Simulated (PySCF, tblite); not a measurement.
# C₃₄H₅₂B₄O₈: electronic excitations, NMR shifts

Wanted: electronic excitations, NMR shifts for C₃₄H₅₂B₄O₈ (`CC1(C)OB(c2cc3cc(B4OC(C)(C)C(C)(C)O4)c(B4OC(C)(C)C(C)(C)O4)cc3cc2B2OC(C)(C)C(C)(C)O2)OC1(C)C`).

Programs: tblite 0.8.0 and PySCF 2.14.0, with routines of our own; each step states its level. All values are computed. Atoms count from 0.

## 1. The starting structure

98 atoms, charge 0, multiplicity 1; geometry from: force field, distance geometry or constructed start.

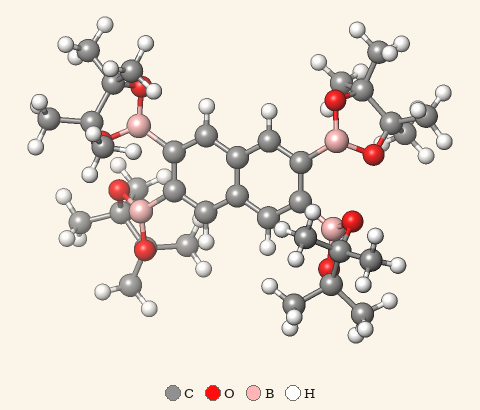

The starting geometry (carbon grey, oxygen red, boron pink, hydrogen white).

## 2. Relaxing the molecule with GFN2-xTB

Job settings and geometry (Å):

```
{"job": {"kind": "relax", "xc": "GFN2-xTB", "basis": "xTB"}, "charge": 0, "multiplicity": 1}
C      6.487600    -2.665800     1.950600
C      5.026600    -2.168700     2.141500
C      4.953700    -1.499000     3.536000
O      4.816300    -1.186400     1.155900
B      3.692900    -1.720100     0.402200
C      2.404600    -0.802500     0.200200
C      1.155300    -1.438900     0.151700
C     -0.026700    -0.697300     0.067100
C     -1.268500    -1.349700     0.025000
C     -2.471100    -0.615800    -0.068400
B     -3.823400    -1.437900    -0.223400
O     -3.760400    -2.892800    -0.233400
C     -4.303000    -3.220900    -1.485200
C     -3.220100    -3.975700    -2.304600
C     -5.452400    -4.210800    -1.209200
C     -4.790500    -1.857900    -2.159700
C     -6.194900    -1.934600    -2.799600
C     -3.833000    -1.311600    -3.263800
O     -4.843100    -0.919900    -1.120900
C     -2.410800     0.807200    -0.078800
B     -3.711100     1.734900    -0.074900
O     -4.899700     1.262100     0.620200
C     -5.193900     2.319500     1.509500
C     -5.249700     1.747700     2.938400
C     -6.623800     2.788100     1.137400
C     -4.094500     3.437900     1.286900
C     -2.939900     3.414000     2.334100
C     -4.647400     4.879800     1.271700
O     -3.537200     3.177300     0.018700
C     -1.158300     1.444100    -0.061400
C      0.030000     0.703200     0.011800
C      1.266300     1.350900     0.035800
C      2.465400     0.616200     0.105900
B      3.832700     1.426800     0.020400
O      3.774900     2.878500    -0.118000
C      4.430200     3.112500    -1.341400
C      5.553000     4.126900    -1.035700
C      3.435400     3.797600    -2.304300
C      4.973800     1.696200    -1.858700
C      4.113000     1.066200    -2.990400
C      6.431600     1.730500    -2.362700
O      4.933700     0.842200    -0.741800
O      3.514300    -3.152100     0.589700
C      3.944200    -3.313400     1.916800
C      4.490100    -4.746300     2.071300
C      2.700900    -3.205900     2.851000
H      6.773700    -3.399000     2.732300
H      7.190700    -1.806800     2.016000
H      6.610200    -3.117900     0.946700
H      5.757400    -0.740500     3.650700
H      3.986800    -0.963900     3.665300
H      5.066800    -2.249700     4.342500
H      1.092900    -2.522500     0.206300
H     -1.299600    -2.433200     0.044000
H     -3.599700    -4.225500    -3.314700
H     -2.943000    -4.919300    -1.791600
H     -2.286200    -3.381400    -2.391000
H     -6.223200    -3.738600    -0.569100
H     -5.068000    -5.102300    -0.652800
H     -5.912800    -4.577100    -2.152600
H     -6.229100    -2.712900    -3.591900
H     -6.968500    -2.151500    -2.040300
H     -6.466500    -0.961700    -3.260400
H     -2.797300    -1.185500    -2.879400
H     -4.163500    -0.299800    -3.594600
H     -3.819800    -1.974300    -4.148600
H     -6.060000     1.008100     3.037300
H     -4.299900     1.225300     3.202500
H     -5.431900     2.561900     3.667300
H     -6.658800     3.155500     0.096700
H     -7.339400     1.931800     1.203500
H     -6.982100     3.575100     1.829800
H     -2.132700     4.116400     2.044300
H     -3.309700     3.717200     3.339700
H     -2.475400     2.405300     2.406900
H     -5.161200     5.103800     2.224200
H     -5.345200     5.035400     0.421700
H     -3.822400     5.616400     1.147900
H     -1.099000     2.522500    -0.096600
H      1.293100     2.427100    -0.023300
H      5.125000     5.050700    -0.586900
H      6.261500     3.708000    -0.285800
H      6.103200     4.415700    -1.947600
H      2.510300     3.187000    -2.427300
H      3.104800     4.784100    -1.894100
H      3.901600     3.971900    -3.291700
H      3.053200     0.969000    -2.696900
H      4.475400     0.038300    -3.214900
H      4.184700     1.663000    -3.925200
H      7.137800     2.009600    -1.558100
H      6.539200     2.450900    -3.209200
H      6.744200     0.724100    -2.725900
H      3.678100    -5.490200     1.923900
H      4.929700    -4.898800     3.080400
H      5.264400    -4.965600     1.301600
H      1.925100    -3.937400     2.544300
H      2.237400    -2.199400     2.807900
H      2.977900    -3.425500     3.905800
```

Run with:

```sh
$ OMP_NUM_THREADS=8 python large_run.py task.json out
```

One launch serves the whole session: the jobs run in the order shown.

Output:

```text
step      E/eV     max force
  0   -3729.72614    3.238
  1   -3731.13779    1.658
  2   -3731.68207    1.123
  3   -3731.85092    0.712
  4   -3732.05825    0.569
  5   -3732.14373    0.482
  6   -3732.26342    0.389
  7   -3732.31797    0.340
  8   -3732.35846    0.240
  9   -3732.38325    0.178
 10   -3732.41162    0.203
 11   -3732.44162    0.267
 12   -3732.47350    0.239
 13   -3732.50516    0.195
 14   -3732.54005    0.309
 15   -3732.58099    0.367
 16   -3732.62857    0.338
 17   -3732.67510    0.253
 18   -3732.71397    0.217
 19   -3732.74869    0.289
 20   -3732.78548    0.368
 21   -3732.82250    0.366
 22   -3732.85711    0.249
 23   -3732.89345    0.235
 24   -3732.94072    0.404
 25   -3733.00584    0.542
 26   -3733.08440    0.517
 27   -3733.16743    0.388
 28   -3733.25345    0.409
 29   -3733.34175    0.409
 30   -3733.42289    0.443
 31   -3733.48851    0.406
 32   -3733.53771    0.316
 33   -3733.57256    0.254
 34   -3733.59790    0.226
 35   -3733.61557    0.257
 36   -3733.62560    0.279
 37   -3733.63898    0.205
 38   -3733.65298    0.101
 39   -3733.66521    0.106
 40   -3733.67625    0.150
 41   -3733.68593    0.157
 42   -3733.69474    0.122
 43   -3733.70356    0.115
 44   -3733.71255    0.153
 45   -3733.72188    0.155
 46   -3733.73204    0.135
 47   -3733.74255    0.135
 48   -3733.75127    0.096
 49   -3733.75419    0.088
 50   -3733.75920    0.071
 51   -3733.76139    0.068
 52   -3733.76484    0.063
 53   -3733.76708    0.063
 54   -3733.77011    0.079
 55   -3733.77347    0.081
 56   -3733.77704    0.076
 57   -3733.78002    0.085
 58   -3733.78275    0.083
 59   -3733.78577    0.076
 60   -3733.78924    0.079
 61   -3733.79284    0.083
 62   -3733.79643    0.082
 63   -3733.80009    0.075
 64   -3733.80370    0.075
 65   -3733.80701    0.077
 66   -3733.81023    0.085
 67   -3733.81410    0.079
 68   -3733.81911    0.091
 69   -3733.82451    0.091
 70   -3733.82911    0.102
 71   -3733.83276    0.106
 72   -3733.83628    0.087
 73   -3733.83994    0.080
 74   -3733.84318    0.067
 75   -3733.84574    0.072
 76   -3733.84821    0.076
 77   -3733.85119    0.069
 78   -3733.85458    0.069
 79   -3733.85794    0.070
 80   -3733.86125    0.078
 81   -3733.86501    0.084
 82   -3733.86958    0.093
 83   -3733.87480    0.087
 84   -3733.88029    0.094
 85   -3733.88624    0.092
 86   -3733.89318    0.125
 87   -3733.90090    0.165
 88   -3733.90830    0.159
 89   -3733.91464    0.117
 90   -3733.92056    0.111
 91   -3733.92702    0.101
 92   -3733.93500    0.143
 93   -3733.94564    0.162
 94   -3733.95978    0.142
 95   -3733.97748    0.185
 96   -3733.99436    0.227
 97   -3734.01481    0.257
 98   -3734.03556    0.208
 99   -3734.06697    0.222
100   -3734.08727    0.221
101   -3734.11915    0.264
102   -3734.14341    0.229
103   -3734.16731    0.207
104   -3734.18673    0.209
105   -3734.20046    0.187
106   -3734.20201    0.298
107   -3734.22469    0.146
108   -3734.23388    0.104
109   -3734.25413    0.137
110   -3734.26527    0.175
111   -3734.28175    0.176
112   -3734.29674    0.143
113   -3734.31055    0.128
114   -3734.32167    0.141
115   -3734.33324    0.144
116   -3734.34400    0.156
117   -3734.35403    0.131
118   -3734.36390    0.108
119   -3734.37205    0.107
120   -3734.37838    0.101
121   -3734.38423    0.110
122   -3734.38963    0.126
123   -3734.39515    0.124
124   -3734.40010    0.087
125   -3734.40390    0.078
126   -3734.40734    0.074
127   -3734.41093    0.069
128   -3734.41442    0.059
129   -3734.41730    0.061
130   -3734.41985    0.061
131   -3734.42259    0.050
132   -3734.42553    0.062
133   -3734.42839    0.061
134   -3734.43112    0.065
135   -3734.43390    0.064
136   -3734.43655    0.065
137   -3734.43860    0.065
138   -3734.44003    0.060
139   -3734.44131    0.057
140   -3734.44273    0.048
141   -3734.44409    0.045
142   -3734.44512    0.043
143   -3734.44595    0.042
144   -3734.44689    0.041
145   -3734.44807    0.044
146   -3734.44921    0.036
147   -3734.45003    0.029
148   -3734.45070    0.033
149   -3734.45144    0.038
150   -3734.45236    0.046
151   -3734.45345    0.045
152   -3734.45469    0.040
153   -3734.45601    0.040
154   -3734.45733    0.042
155   -3734.45863    0.046
156   -3734.46000    0.050
157   -3734.46155    0.051
158   -3734.46321    0.052
159   -3734.46479    0.049
160   -3734.46621    0.038
161   -3734.46762    0.048
162   -3734.46906    0.057
163   -3734.47035    0.048
164   -3734.47133    0.034
165   -3734.47208    0.029
166   -3734.47280    0.037
167   -3734.47357    0.045
168   -3734.47433    0.039
169   -3734.47502    0.032
170   -3734.47564    0.029
171   -3734.47623    0.032
172   -3734.47689    0.035
173   -3734.47775    0.038
174   -3734.47894    0.054
175   -3734.48049    0.059
176   -3734.48221    0.054
177   -3734.48380    0.045
178   -3734.48519    0.052
179   -3734.48655    0.061
180   -3734.48815    0.060
181   -3734.48994    0.060
182   -3734.49176    0.054
183   -3734.49324    0.046
184   -3734.49444    0.040
185   -3734.49540    0.035
186   -3734.49617    0.030
187   -3734.49675    0.030
188   -3734.49735    0.028
189   -3734.49798    0.030
190   -3734.49867    0.032
191   -3734.49938    0.034
192   -3734.50012    0.037
193   -3734.50083    0.037
194   -3734.50145    0.033
195   -3734.50200    0.027
196   -3734.50256    0.029
197   -3734.50315    0.029
198   -3734.50373    0.028
199   -3734.50425    0.028
200   -3734.50472    0.027
201   -3734.50518    0.025
202   -3734.50562    0.021
203   -3734.50608    0.030
204   -3734.50666    0.038
205   -3734.50754    0.051
206   -3734.50884    0.057
207   -3734.51049    0.048
208   -3734.51216    0.044
209   -3734.51356    0.040
210   -3734.51470    0.038
211   -3734.51565    0.037
212   -3734.51652    0.035
213   -3734.51738    0.041
214   -3734.51829    0.039
215   -3734.51921    0.042
216   -3734.52009    0.042
217   -3734.52091    0.042
218   -3734.52174    0.034
219   -3734.52268    0.041
220   -3734.52377    0.049
221   -3734.52498    0.040
222   -3734.52621    0.048
223   -3734.52753    0.049
224   -3734.52899    0.048
225   -3734.53049    0.044
226   -3734.53175    0.040
227   -3734.53279    0.036
228   -3734.53380    0.038
229   -3734.53518    0.051
230   -3734.53713    0.060
231   -3734.53950    0.056
232   -3734.54175    0.057
233   -3734.54387    0.075
234   -3734.54603    0.076
235   -3734.54858    0.069
236   -3734.55148    0.059
237   -3734.55449    0.066
238   -3734.55713    0.072
239   -3734.55995    0.070
240   -3734.56349    0.069
241   -3734.56817    0.084
242   -3734.57212    0.091
243   -3734.57804    0.093
244   -3734.58264    0.082
245   -3734.58685    0.077
246   -3734.58978    0.063
247   -3734.59216    0.070
248   -3734.59505    0.063
249   -3734.59929    0.066
250   -3734.60196    0.070
251   -3734.60432    0.070
252   -3734.60661    0.070
253   -3734.60942    0.067
254   -3734.61260    0.063
255   -3734.61587    0.058
256   -3734.61825    0.070
257   -3734.62043    0.084
258   -3734.62265    0.074
259   -3734.62535    0.056
260   -3734.62762    0.065
261   -3734.63028    0.065
262   -3734.63320    0.072
263   -3734.63618    0.065
264   -3734.63881    0.074
265   -3734.64167    0.072
266   -3734.64446    0.071
267   -3734.64704    0.082
268   -3734.64975    0.075
269   -3734.65229    0.066
270   -3734.65494    0.064
271   -3734.65750    0.062
272   -3734.65948    0.071
273   -3734.66117    0.072
274   -3734.66252    0.052
275   -3734.66377    0.065
276   -3734.66477    0.071
277   -3734.66585    0.070
278   -3734.66707    0.046
279   -3734.66834    0.041
280   -3734.66940    0.041
281   -3734.67051    0.041
282   -3734.67151    0.034
283   -3734.67246    0.045
284   -3734.67339    0.035
285   -3734.67436    0.030
286   -3734.67519    0.030
287   -3734.67600    0.039
288   -3734.67691    0.040
289   -3734.67785    0.034
290   -3734.67868    0.042
291   -3734.67951    0.044
292   -3734.68042    0.041
293   -3734.68138    0.036
294   -3734.68243    0.043
295   -3734.68361    0.042
296   -3734.68472    0.043
297   -3734.68571    0.036
298   -3734.68650    0.042
299   -3734.68717    0.032
300   -3734.68776    0.028
301   -3734.68834    0.031
302   -3734.68905    0.028
303   -3734.68969    0.032
304   -3734.69036    0.035
305   -3734.69105    0.031
306   -3734.69181    0.038
307   -3734.69263    0.036
308   -3734.69356    0.035
309   -3734.69462    0.038
310   -3734.69576    0.042
311   -3734.69689    0.033
312   -3734.69791    0.038
313   -3734.69878    0.038
314   -3734.69935    0.051
315   -3734.70022    0.032
316   -3734.70095    0.027
317   -3734.70153    0.025
318   -3734.70209    0.026
319   -3734.70261    0.031
320   -3734.70309    0.032
321   -3734.70355    0.026
322   -3734.70386    0.019
```

Along the way:

| step | energy from step 0 (eV) | largest force (eV/Å) |
| --- | --- | --- |
| 0 | 0.0000 | 3.2388 |
| 1 | -1.4117 | 1.6581 |
| 2 | -1.9559 | 1.1234 |
| 3 | -2.1248 | 0.7116 |
| 4 | -2.3321 | 0.5697 |
| 5 | -2.4176 | 0.4821 |
| 6 | -2.5373 | 0.3886 |
| 7 | -2.5918 | 0.3407 |
| 8 | -2.6323 | 0.2404 |
| 36 | -3.8995 | 0.2797 |
| 64 | -4.0776 | 0.0746 |
| 92 | -4.2089 | 0.1424 |
| 120 | -4.6522 | 0.1013 |
| 148 | -4.7246 | 0.0336 |
| 177 | -4.7577 | 0.0446 |
| 205 | -4.7814 | 0.0505 |
| 233 | -4.8177 | 0.0753 |
| 261 | -4.9041 | 0.0646 |
| 289 | -4.9517 | 0.0340 |
| 318 | -4.9760 | 0.0260 |
| 319 | -4.9765 | 0.0313 |
| 320 | -4.9769 | 0.0323 |
| 321 | -4.9774 | 0.0256 |
| 322 | -4.9777 | 0.0186 |

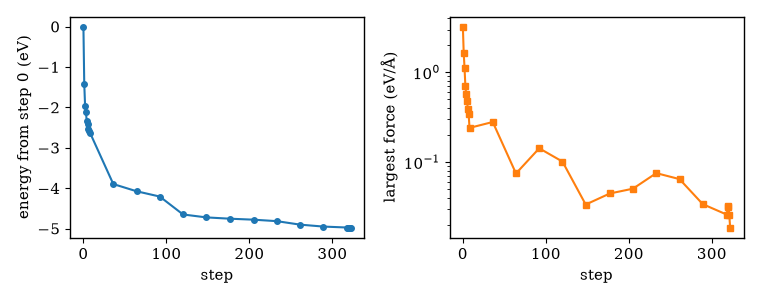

Energy and force, step by step.

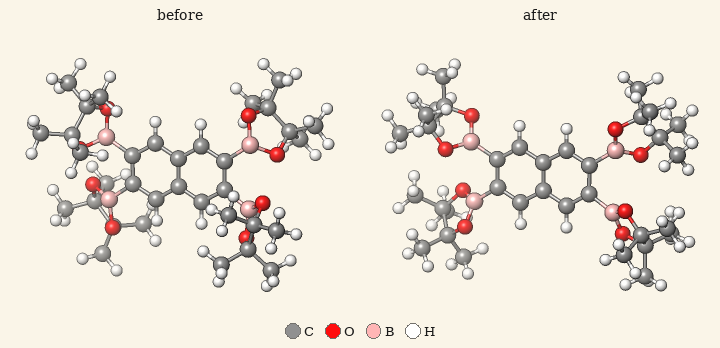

The geometry before (left) and after (right).

Close pairs (by a distance rule), those that changed most:

| bond | before (Å) | after (Å) | change (Å) |
| --- | --- | --- | --- |
| B33–O34 | 1.459 | 1.366 | -0.094 |
| B20–O28 | 1.456 | 1.363 | -0.093 |
| B33–O41 | 1.461 | 1.369 | -0.092 |
| B4–O42 | 1.455 | 1.363 | -0.092 |
| B20–O21 | 1.456 | 1.365 | -0.091 |
| B10–O11 | 1.456 | 1.366 | -0.090 |
| O3–B4 | 1.454 | 1.365 | -0.090 |
| B10–O18 | 1.454 | 1.369 | -0.085 |

The next job starts from the end point, and lists it.

## 3. Electronic excitations: TDA CAM-B3LYP/def2-SVP

Job settings and geometry (Å):

```
{"job": {"kind": "uv", "basis": "def2-SVP", "grid": 1, "kgrid": 0, "vcut": 1.5, "nstates": 6, "ntriplets": 2, "tda": true, "delta": [], "pop": true, "xc": "CAM-B3LYP"}, "charge": 0, "multiplicity": 1}
C      6.907789    -1.676730     0.695752
C      5.660099    -2.302479     1.327619
C      5.969446    -2.672126     2.778761
O      4.638249    -1.305754     1.310007
B      3.700055    -1.637690     0.376171
C      2.411521    -0.790661     0.101992
C      1.190037    -1.422647     0.060951
C     -0.020447    -0.710202    -0.049906
C     -1.277846    -1.343828    -0.104520
C     -2.453992    -0.634155    -0.181644
B     -3.802755    -1.414504    -0.350187
O     -4.100577    -2.548487     0.350593
C     -5.422489    -2.959936     0.003557
C     -5.488340    -4.482967    -0.051902
C     -6.351425    -2.443299     1.108929
C     -5.660042    -2.231177    -1.362942
C     -7.085448    -1.738139    -1.589922
C     -5.229525    -3.079826    -2.567957
O     -4.754541    -1.125970    -1.290919
C     -2.407491     0.789163    -0.177934
B     -3.712963     1.650759    -0.089966
O     -4.734092     1.390176     0.777210
C     -5.750718     2.380486     0.621346
C     -6.189530     2.860628     2.005479
C     -6.937031     1.701090    -0.071140
C     -5.057945     3.479496    -0.271651
C     -4.561881     4.692149     0.526572
C     -5.899989     3.974212    -1.447053
O     -3.898945     2.816454    -0.772066
C     -1.184775     1.419822    -0.157056
C      0.028214     0.705027    -0.102481
C      1.287302     1.337198    -0.092166
C      2.463209     0.628180    -0.007402
B      3.824457     1.397314    -0.112375
O      4.063218     2.581633     0.524412
C      5.412122     2.970178     0.266321
C      6.235631     2.544048     1.487783
C      5.486511     4.484636     0.098412
C      5.769049     2.138671    -1.012981
C      5.454634     2.890820    -2.314117
C      7.207221     1.633745    -1.071032
O      4.855331     1.040509    -0.939316
O      3.942428    -2.853539    -0.190502
C      5.047829    -3.470907     0.464890
C      5.992078    -4.053551    -0.585903
C      4.475838    -4.619045     1.306673
H      7.726997    -2.387793     0.644055
H      7.216657    -0.835398     1.312828
H      6.669542    -1.303635    -0.296782
H      6.358482    -1.795591     3.291409
H      5.074270    -2.991810     3.301506
H      6.716061    -3.460545     2.816585
H      1.149503    -2.501212     0.124283
H     -1.312043    -2.424332    -0.087446
H     -6.464973    -4.801397    -0.406448
H     -5.328218    -4.878839     0.947959
H     -4.717929    -4.886182    -0.700993
H     -6.268464    -1.360925     1.172875
H     -6.028475    -2.861867     2.059341
H     -7.382647    -2.732458     0.927730
H     -7.771731    -2.581633    -1.593674
H     -7.388177    -1.031892    -0.825753
H     -7.135319    -1.239031    -2.554681
H     -4.217015    -3.448219    -2.423842
H     -5.232864    -2.448536    -3.453887
H     -5.906384    -3.915026    -2.725021
H     -6.625571     2.024468     2.547046
H     -5.344354     3.223421     2.580942
H     -6.934630     3.646226     1.915767
H     -6.608595     1.251148    -1.004442
H     -7.303588     0.910536     0.580691
H     -7.746459     2.401585    -0.255444
H     -4.003419     5.340849    -0.144467
H     -5.389923     5.253063     0.948863
H     -3.889847     4.372830     1.318549
H     -6.820531     4.428883    -1.090146
H     -6.133701     3.162735    -2.128190
H     -5.330168     4.718957    -1.997051
H     -1.146187     2.500144    -0.174472
H      1.320487     2.415902    -0.154515
H      5.829462     3.033874     2.369705
H      6.141803     1.469789     1.628229
H      7.280319     2.820773     1.378492
H      4.779131     4.832274    -0.647327
H      5.237059     4.956512     1.045494
H      6.491771     4.779762    -0.189924
H      4.434626     3.266228    -2.293310
H      5.535982     2.193044    -3.144872
H      6.147475     3.712993    -2.470912
H      7.437028     0.990170    -0.230088
H      7.894247     2.476686    -1.077708
H      7.342541     1.061147    -1.985496
H      5.472044    -4.841736    -1.124477
H      6.874528    -4.475000    -0.111519
H      6.290105    -3.297656    -1.304926
H      3.979250    -5.319658     0.638913
H      3.734603    -4.241205     2.006051
H      5.261040    -5.141421     1.844667
```

Level: TDA CAM-B3LYP/def2-SVP, vertical, gas phase, core orbitals frozen in the response, virtual orbitals cut by energy.

Output:

```text
start: PBE on a coarse grid of 76076 points
cycle   1  E = -2023.1399020516  dE =  5.742e+00  |g| = 2.043e+00  |ddm| = 1.190e+01
cycle   2  E = -2021.3064931721  dE =  1.833e+00  |g| = 3.614e+00  |ddm| = 7.620e+00
cycle   3  E = -2024.0085964043  dE = -2.702e+00  |g| = 5.179e-01  |ddm| = 5.646e+00
cycle   4  E = -2024.0660524702  dE = -5.746e-02  |g| = 1.470e-01  |ddm| = 7.059e-01
cycle   5  E = -2024.0688854713  dE = -2.833e-03  |g| = 9.881e-02  |ddm| = 2.921e-01
cycle   6  E = -2024.0713855317  dE = -2.500e-03  |g| = 2.734e-02  |ddm| = 1.523e-01
cycle   7  E = -2024.0715799565  dE = -1.944e-04  |g| = 5.572e-03  |ddm| = 3.950e-02
final grid: 323201 points
cycle   8  E = -2026.1199748924  dE = -3.092e-02  |g| = 1.527e-01  |ddm| = 9.817e-01
cycle   9  E = -2026.1187682898  dE =  1.207e-03  |g| = 1.791e-01  |ddm| = 2.808e-01
cycle  10  E = -2026.1245331896  dE = -5.765e-03  |g| = 1.298e-02  |ddm| = 1.593e-01
cycle  11  E = -2026.1245739756  dE = -4.079e-05  |g| = 4.654e-03  |ddm| = 2.609e-02
cycle  12  E = -2026.1245822519  dE = -8.276e-06  |g| = 7.627e-04  |ddm| = 9.125e-03
cycle  13  E = -2026.1245790486  dE =  3.203e-06  |g| = 4.390e-04  |ddm| = 1.732e-03
cycle  14  E = -2026.1245838795  dE = -4.831e-06  |g| = 1.754e-04  |ddm| = 8.413e-04
cycle  15  E = -2026.1245804364  dE =  3.443e-06  |g| = 4.948e-05  |ddm| = 5.193e-04
converged SCF energy = -2026.1245804364

Static polarisability (au): isotropic 439.089, principal 310.933 431.016 575.319

Singlet excitations
state   eV       nm        f      main configurations
  1   4.4108    281.1   0.03788   H->L+1 0.58, H-1->L 0.38
  2   4.7577    260.6   0.01526   H->L 0.81, H-1->L+1 0.15
  3   5.9202    209.4   3.34523   H-1->L 0.55, H->L+1 0.36
  4   6.0600    204.6   0.48542   H-1->L+1 0.77, H->L 0.13
  5   6.2936    197.0   0.00000   H-5->L+1 0.46, H-1->L+5 0.19, H->L+4 0.11
  6   6.4550    192.1   0.00001   H-5->L 0.43, H->L+5 0.36, H->L+4 0.14

Triplet excitations (Tamm-Dancoff, eV): 3.0083 3.8326
```

Wall time 5.2 min (8 threads of Arm Neoverse N1, shared host); peak memory 6.7 GiB.

The orbitals next to the gap, with their largest atomic shares:

| orbital | eV | atoms |
| --- | --- | --- |
| HOMO−4 | -9.03 | O42 10 %, O28 10 %, O3 9 % |
| HOMO−3 | -8.90 | O18 9 %, O41 9 %, O11 8 % |
| HOMO−2 | -8.89 | O41 10 %, O18 10 %, O34 8 % |
| HOMO−1 | -7.64 | C30 16 %, C7 16 %, C5 14 % |
| HOMO | -6.90 | C8 16 %, C31 16 %, C29 16 % |
| LUMO | 0.20 | C29 15 %, C6 15 %, C8 15 % |
| LUMO+1 | 0.49 | C7 12 %, C30 12 %, C32 12 % |
| LUMO+2 | 2.26 | H93 5 %, H51 5 % |
| LUMO+3 | 2.27 | H68 5 %, H75 5 % |

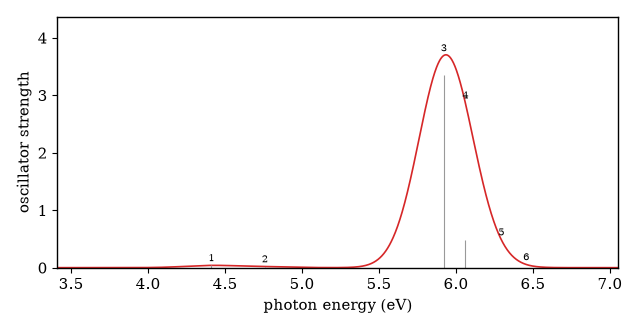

Absorption spectrum from the 6 singlet states computed; above the last one it falls off for lack of states. Lines are broadened to a width of 0.40 eV (Gaussian).

Ground-state properties from the same run:

| property | computed |
| --- | --- |
| dipole moment (D) | 0.20 |
| polarisability (Å³) | 65.07 |
| HOMO–LUMO gap (eV) | 7.10 |
| −ε(HOMO) (eV) | 6.90 |

(Continued in part 2 of 2.)
